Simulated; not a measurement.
# Run report: Ga$_{3}$SbN$_{2}$, geometry relaxation

Ga$_{3}$SbN$_{2}$ (12 atoms in the cell), computed with DFT PBE, scalar-relativistic, plane waves, PAW.

The structure was made by a generator, so it may or may not be a known phase. The run did not end well. Figures and captions count atoms from 1; the log counts them from 0 in places.

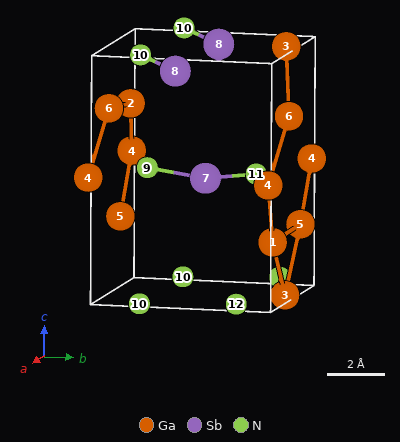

Fig. 1: The structure as given in the input (ball-and-stick view of the cell of the calculation, seen slightly off an axis; atoms are numbered from 1 in the order of the input). An atom can appear more than once, as a periodic image.

**The input**
```yaml
crystal:
  lattice:
    - [-2.6247994208, 4.4642250532, -0.0264123033]
    - [0.0552361691, -0.0063642167, 6.6416838001]
    - [7.7736105075, 4.4060352157, 0.0616607132]
  atoms:
    - { symbol: Ga, position: [0.7431784917, -0.0520662516, 0.2523417566] }
    - { symbol: Ga, position: [0.2589100541, 0.0393896707, 0.7294066487] }
    - { symbol: Ga, position: [0.4554056979, -0.0508281558, 0.0086247068] }
    - { symbol: Ga, position: [0.0259295164, -0.0096024135, 0.5129295631] }
    - { symbol: Ga, position: [0.2558237987, -0.0153407275, 0.2734576134] }
    - { symbol: Ga, position: [0.7044110824, 0.0260622172, 0.7574190343] }
    - { symbol: Sb, position: [0.4795514399, 0.5100721784, 0.4672608143] }
    - { symbol: Sb, position: [0.0343978364, 0.4731919615, -0.0432096819] }
    - { symbol: "N", position: [0.5202021356, 0.1966291553, 0.504357135] }
    - { symbol: "N", position: [0.0155984355, 0.2754452557, 0.013669962] }
    - { symbol: "N", position: [0.4943683994, 0.7947867607, 0.4950866623] }
    - { symbol: "N", position: [0.0122231119, 0.8122603487, 0.0286557854] }
basis:
  ecutwfc: 420
kpoints:
  mp_grid: { grid: [4, 4, 4] }
hamiltonian:
  xc: pbe
scf:
  occupations: { method: gaussian, width: 0.2 }
  lower_state_search: "off"
output:
  forces: true
  stress: true
  eigenvalues: true
relax:
  adjacent_minimum: "off"
  f_tol: 0.025
  max_steps: 60
  cell: { stress_tol: 0.25 }
```

Hardware: 1 thread of AMD EPYC (Zen 3), 189 GiB of memory available, shared host.

Command:
```bash
dft run input.yaml --threads 1 --pin off --max-ram 2560MiB --backend cpu --events-out ev --progress --plain --runs-dir out
```

**Log**
```
Engine: dft, x86_64-unknown-linux-gnu
Pseudopotentials: kind: paw
Pseudopotential: Ga, paw, valence charge 13, recommended cutoff 420 eV (normal), Ga.paw
Pseudopotential: Sb, paw, valence charge 15, recommended cutoff 420 eV (normal), Sb.paw
Pseudopotential: N, paw, valence charge 5, recommended cutoff 420 eV (normal), N.paw
Functional definition: PBE
  parameter kappa = 0.804
  parameter beta = 0.06672455060314922
  exchange = pbe_x(kappa = kappa, mu = beta*pi^2/3)
  correlation = pbe_c(beta = beta)
Crystal: 12 atoms, lattice volume = 307.276 Å³
Basis set: ecut = 420 eV, 5999 PW (Γ), exchange–correlation on 72×90×120 points (8 copies of the dense FFT grid, shifted against one another)
Bands: 77, of which v1, the nominal top of the filled ones, is band 64 counted from 1 (63 counted from 0)
Symmetry: 1 space group operations
Space group: P1 (ITA 1), of the structure as read, at distance tolerance 6.7e-5 Å
k-points: 36 of 64 (time reversal used)
Non-local potential: Ga, projectors of the file, l = 0: 2, l = 1: 2, l = 2: 3, l = 3: 1
Non-local potential: Sb, projectors of the file, l = 0: 2, l = 1: 2, l = 2: 2, l = 3: 2
Non-local potential: N, projectors of the file, l = 0: 2, l = 1: 2, l = 2: 1
PAW form: soft (Blöchl's): semilocal exchange-correlation on the pseudo side does not see the compensation charge
PAW one-centre angular grid: Ga, 590 points (default); XC on 64 Gauss nodes
PAW one-centre angular grid: Sb, 590 points (default); XC on 64 Gauss nodes
PAW one-centre angular grid: N, 110 points (default); XC on 64 Gauss nodes
Initial density: superposition of atomic densities (neutral atoms: chi_scale 0, normalization atom), corrected by the library's trained network
Initial wavefunctions: pseudopotential atomic-orbital guess
Functional: x = pbe(κ = 0.804, μ = 0.2195149727645171), c = pbe(β = 0.06672455060314922)
SCF iter   1: F=—  HF=-37179.872875 eV  |F-HF|=—  |Δ(HF+E_count)|=         —  Δρ=7.40e-3  dr2=4.02e-1  ethr=1.77e-3  ⟨swp⟩=6.1  Hψ=10958  notcnv=0
preconditioner: auto → LDOS  [metal: Δε(μ)=0.003 eV  Ē_g=12.910 eV  σ=0.200 eV  W_gap=0.01  n_scr=64 (ndim 8)  ℏωp=22.0 eV  f_vac=0.192  D(μ)=6.52/eV (n_scr^D=38)  β→1.0]
SCF iter   2: F=—  HF=-37179.817045 eV  |F-HF|=—  |Δ(HF+E_count)|=   5.58e-2  Δρ=3.50e-3  dr2=4.21e-2  ethr=3.14e-4  ⟨swp⟩=2.0  Hψ=3751  notcnv=0  defer=1
SCF iter   3: F=—  HF=-37179.815326 eV  |F-HF|=—  |Δ(HF+E_count)|=   1.72e-3  Δρ=1.76e-3  dr2=1.48e-2  ethr=3.29e-5  ⟨swp⟩=2.2  Hψ=4979  notcnv=0  defer=1
SCF iter   4: F=—  HF=-37179.812037 eV  |F-HF|=—  |Δ(HF+E_count)|=   3.29e-3  Δρ=5.79e-4  dr2=1.56e-3  ethr=1.15e-5  ⟨swp⟩=2.0  Hψ=4956  notcnv=0  defer=1
SCF iter   5: F=—  HF=-37179.811805 eV  |F-HF|=—  |Δ(HF+E_count)|=   2.32e-4  Δρ=2.04e-4  dr2=2.06e-4  ethr=1.22e-6  ⟨swp⟩=2.0  Hψ=4506  notcnv=0  defer=1
SCF iter   6: F=—  HF=-37179.811766 eV  |F-HF|=—  |Δ(HF+E_count)|=   3.86e-5  Δρ=9.78e-5  dr2=3.68e-5  ethr=1.61e-7  ⟨swp⟩=2.0  Hψ=4573  notcnv=0  defer=1
SCF iter   7: F=—  HF=-37179.811729 eV  |F-HF|=—  |Δ(HF+E_count)|=   3.74e-5  Δρ=3.48e-5  dr2=5.74e-6  ethr=2.87e-8  ⟨swp⟩=2.0  Hψ=5070  notcnv=0
SCF iter   8: F=—  HF=-37179.811730 eV  |F-HF|=—  |Δ(HF+E_count)|=   1.24e-6  Δρ=1.12e-5  dr2=7.39e-7  ethr=4.48e-9  ⟨swp⟩=2.0  Hψ=3263  notcnv=0
SCF iter   9: F=-37179.811730 eV  HF=-37179.811730 eV  |F-HF|=5.21e-8  |Δ(HF+E_count)|=   1.84e-8  Δρ=4.37e-6  dr2=9.66e-8  ethr=7.81e-11  ⟨swp⟩=10.1  Hψ=13769  notcnv=0
SCF 1 converged in 9 iterations: F = -37179.811730 eV  dr2 = 9.66e-8
  greatest PAW one-centre occupation: 1.006 electrons in one spin orbital (limit 2), on the Sb atom at site 7 (counted from 0), in its partial waves of l = 2
relax step   1: F+E_penalty+E_count = -37179.81173000 eV  Δ(F+E_penalty+E_count) = +0.000e0 eV  max|allowed force component| = 4.879e1 eV/Å  Δτ_max = 0.0000 Å  P = +12.249 GPa  Ω = 307.276 Å³  (9 SCF iters, dr2 threshold 1.00e-7 eV, accepted)
Crystal: 12 atoms, lattice volume = 306.083 Å³
Basis set: ecut = 420 eV, 5977 PW (Γ), exchange–correlation on 72×90×120 points (8 copies of the dense FFT grid, shifted against one another)
Initial density: handed on by an earlier stage of this run
Initial wavefunctions: those handed on with the density
SCF iter   1: F=—  HF=-37189.284896 eV  |F-HF|=—  |Δ(HF+E_count)|=         —  Δρ=3.52e-2  dr2=5.15e0  ethr=3.10e-3  ⟨swp⟩=7.5  Hψ=10486  notcnv=0
preconditioner: auto → LDOS  [metal: Δε(μ)=0.020 eV  Ē_g=12.782 eV  σ=0.200 eV  W_gap=0.06  n_scr=64 (ndim 8)  ℏωp=22.1 eV  f_vac=0.191  D(μ)=6.04/eV (n_scr^D=36)  β→1.0]
SCF iter   2: F=—  HF=-37188.700085 eV  |F-HF|=—  |Δ(HF+E_count)|=   5.85e-1  Δρ=2.07e-2  dr2=7.85e-1  ethr=3.10e-3  ⟨swp⟩=2.1  Hψ=4661  notcnv=0  defer=125
SCF iter   3: F=—  HF=-37188.676835 eV  |F-HF|=—  |Δ(HF+E_count)|=   2.33e-2  Δρ=7.12e-3  dr2=2.22e-1  ethr=6.13e-4  ⟨swp⟩=2.0  Hψ=3853  notcnv=0  defer=125
SCF iter   4: F=—  HF=-37188.670436 eV  |F-HF|=—  |Δ(HF+E_count)|=   6.40e-3  Δρ=2.65e-3  dr2=3.02e-2  ethr=1.74e-4  ⟨swp⟩=2.0  Hψ=3419  notcnv=0  defer=125
SCF iter   5: F=—  HF=-37188.667897 eV  |F-HF|=—  |Δ(HF+E_count)|=   2.54e-3  Δρ=7.11e-4  dr2=2.23e-3  ethr=2.36e-5  ⟨swp⟩=2.0  Hψ=4768  notcnv=0  defer=125
SCF iter   6: F=—  HF=-37188.668045 eV  |F-HF|=—  |Δ(HF+E_count)|=   1.48e-4  Δρ=2.00e-4  dr2=2.02e-4  ethr=1.74e-6  ⟨swp⟩=2.0  Hψ=4469  notcnv=0  defer=125
SCF iter   7: F=—  HF=-37188.668017 eV  |F-HF|=—  |Δ(HF+E_count)|=   2.82e-5  Δρ=8.05e-5  dr2=2.32e-5  ethr=1.58e-7  ⟨swp⟩=2.0  Hψ=4698  notcnv=0  defer=121
SCF iter   8: F=—  HF=-37188.668012 eV  |F-HF|=—  |Δ(HF+E_count)|=   4.59e-6  Δρ=2.61e-5  dr2=2.05e-6  ethr=1.81e-8  ⟨swp⟩=2.0  Hψ=4735  notcnv=0  defer=121
SCF iter   9: F=-37188.668014 eV  HF=-37188.668013 eV  |F-HF|=4.02e-8  |Δ(HF+E_count)|=   1.20e-6  Δρ=8.25e-6  dr2=3.13e-7  ethr=9.37e-10  ⟨swp⟩=10.8  Hψ=12810  notcnv=0
SCF 2 converged in 9 iterations: F = -37188.668014 eV  dr2 = 3.13e-7
  greatest PAW one-centre occupation: 0.997 electrons in one spin orbital (limit 2), on the Sb atom at site 7 (counted from 0), in its partial waves of l = 2
relax step   2: F+E_penalty+E_count = -37188.66801352 eV  Δ(F+E_penalty+E_count) = -8.856e0 eV  max|allowed force component| = 8.004e0 eV/Å  Δτ_max = 0.1998 Å  P = +1.461 GPa  Ω = 306.083 Å³  energy of the carried Pulay correction = +1.180e-3 eV  (9 SCF iters, dr2 threshold 1.20e-6 eV, accepted)
Crystal: 12 atoms, lattice volume = 303.009 Å³
Basis set: ecut = 420 eV, 5909 PW (Γ), exchange–correlation on 72×90×120 points (8 copies of the dense FFT grid, shifted against one another)
iter 1 solved again at ethr=4.24e-4 eV; its pass at ethr=3.10e-3 eV (dr2=5.43e-1 eV) is discarded
SCF iter   1: F=—  HF=-37190.458322 eV  |F-HF|=—  |Δ(HF+E_count)|=         —  Δρ=1.35e-2  dr2=5.42e-1  ethr=4.24e-4  ⟨swp⟩=1.0  Hψ=13477  notcnv=0
preconditioner: auto → LDOS  [metal: Δε(μ)=0.029 eV  Ē_g=12.904 eV  σ=0.200 eV  W_gap=0.08  n_scr=62 (ndim 8)  ℏωp=22.2 eV  f_vac=0.181  D(μ)=4.03/eV (n_scr^D=18)  β→1.0]
SCF iter   2: F=—  HF=-37190.413957 eV  |F-HF|=—  |Δ(HF+E_count)|=   4.44e-2  Δρ=7.71e-3  dr2=1.93e-1  ethr=4.23e-4  ⟨swp⟩=2.0  Hψ=4105  notcnv=0
SCF iter   3: F=—  HF=-37190.381919 eV  |F-HF|=—  |Δ(HF+E_count)|=   3.20e-2  Δρ=1.57e-3  dr2=9.95e-3  ethr=1.51e-4  ⟨swp⟩=2.0  Hψ=5131  notcnv=0
SCF iter   4: F=—  HF=-37190.380218 eV  |F-HF|=—  |Δ(HF+E_count)|=   1.70e-3  Δρ=4.66e-4  dr2=8.80e-4  ethr=7.77e-6  ⟨swp⟩=2.0  Hψ=5133  notcnv=0
SCF iter   5: F=—  HF=-37190.380168 eV  |F-HF|=—  |Δ(HF+E_count)|=   5.02e-5  Δρ=1.37e-4  dr2=4.70e-5  ethr=6.87e-7  ⟨swp⟩=2.0  Hψ=5030  notcnv=0
SCF iter   6: F=—  HF=-37190.380187 eV  |F-HF|=—  |Δ(HF+E_count)|=   1.87e-5  Δρ=5.33e-5  dr2=5.90e-6  ethr=3.67e-8  ⟨swp⟩=2.0  Hψ=4676  notcnv=0
```

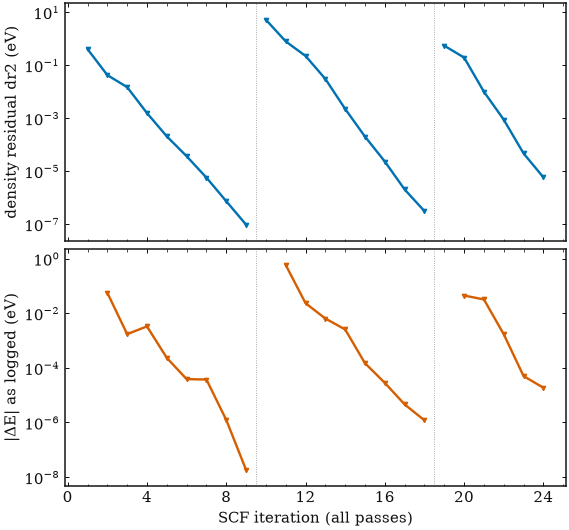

Fig. 2: Convergence of the self-consistent field: density residual dr2 and size of the energy change against the SCF iteration. Dotted lines part the SCF passes that the log prints in full.

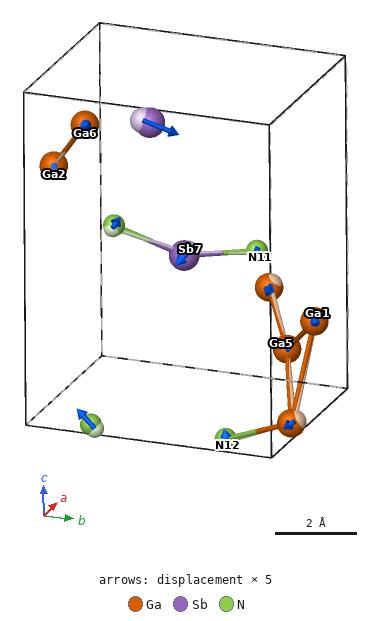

Fig. 3: Start (faint) and end (solid) with the displacements (without the part carried along by the change of the cell) as blue arrows, magnified 5 times (ball-and-stick view of the cell of the calculation, seen at an oblique angle). The run was cut off at its time limit before the relaxation converged, so the last structure is only a point on the way. Over 1 geometry step the energy falls by 738 meV per atom. The largest force component goes from 49 to 8 eV/Å. Pressure: 12.25 GPa at the start and 1.46 GPa at the end. The largest move relative to the cell is that of Sb8, 0.20 Å. By element the largest moves are Sb 0.20 Å, N 0.14 Å, Ga 0.07 Å. Cell: a 5.179 → 5.165 Å (−0.3 %), b 6.642 → 6.622 Å (−0.3 %), c 8.936 → 8.951 Å (+0.2 %), β 90.9° → 90.8°. Volume −0.4 %. Among the contacts that change: Sb8–N10 1.405 → 1.725 Å, Sb8–N12 2.355 → 2.171 Å, Ga2–Ga6 2.887 → 2.789 Å, Ga3–N12 2.468 → 2.375 Å. Among the angles that change: N9–Sb7–N11 161.8° → 154.8°, N10–Sb8–N12 142.2° → 136.5°, Ga1–Ga4–Ga6 111.0° → 115.5°. The space group stays P1 (No. 1). (Atoms are counted from 1 in the order of the input.)

**Trajectory as extended XYZ (Å, eV, eV/Å), 2 frames, from step=1 to step=2**
```
12
Lattice="-2.6248 4.4642 -0.0264 0.0552 -0.0064 6.6417 7.7736 4.4060 0.0617" Properties=species:S:1:pos:R:3:forces:R:3 step=1 energy=-37179.81173 pressure_GPa=12.25
Ga    0.0080    4.4299   -0.3499   -0.6376   0.5390  -0.2431
Ga    4.9927    4.3694    0.2998    1.0819  -0.2252   0.3574
Ga   -1.1311    2.0714   -0.3491    0.3745  -1.0675  -0.5099
Ga    3.9187    2.3758   -0.0328   -0.1781  -1.7318  -0.1009
Ga    1.4534    2.3470   -0.0918   -0.3018  -0.1667   0.1476
Ga    4.0404    6.4817    0.2012   -1.3078   1.4866  -0.0914
Sb    2.4018    4.1963    3.4039   -0.7161  -0.7396  -2.8255
Sb   -0.4000   -0.0398    3.1392  -17.4429  -6.0909  48.7850
N     2.5661    4.5433    1.3233    0.6298   0.3745   1.4073
N     0.0805    0.1281    1.8299   17.8938   6.3626 -47.0191
N     2.5949    4.3833    5.2962    0.5454   0.4927   1.0945
N     0.2355    0.1757    5.3962    0.0589   0.7663  -1.0020
12
Lattice="-2.6133 4.4553 -0.0257 0.0510 -0.0078 6.6215 7.7822 4.4223 0.0555" Properties=species:S:1:pos:R:3:forces:R:3 step=2 energy=-37188.66801 pressure_GPa=1.46
Ga   -0.0298    4.4421   -0.3715   -0.9207   0.2188  -0.1967
Ga    5.0194    4.3671    0.3103    0.5284  -0.0136   0.3534
Ga   -1.1167    2.0047   -0.3862    0.4053  -1.1181  -0.3745
Ga    3.9249    2.3099   -0.0331   -0.0347  -1.3347  -0.1327
Ga    1.4403    2.3499   -0.0828   -0.2622  -0.0142   0.2678
Ga    4.0027    6.5374    0.1901   -0.7213   0.8431  -0.0049
Sb    2.3641    4.1448    3.3370   -0.7158  -0.7768  -1.2739
Sb   -0.4577   -0.0585    3.3206   -3.0778  -1.0910   8.0039
N     2.6298    4.5822    1.3568    0.7601   0.5690   0.8976
N     0.1691    0.1701    1.7300    3.2102   1.3026  -7.1471
N     2.6282    4.4047    5.2618    0.5375   0.5029   0.2529
N     0.2546    0.2325    5.3507    0.2908   0.9121  -0.6458
```

**Outcome**

- outcome: stopped at the time limit
- space group (tolerance 0.01 Å): P1 (1)
- final cell: a = 5.165 Å, b = 6.622 Å, c = 8.951 Å, α = 89.29°, β = 90.79°, γ = 90.57°
- wall time: 9.1 min
- peak memory: 0.89 GiB

**What went wrong**

The run was cut off by its time limit, so the output is incomplete.
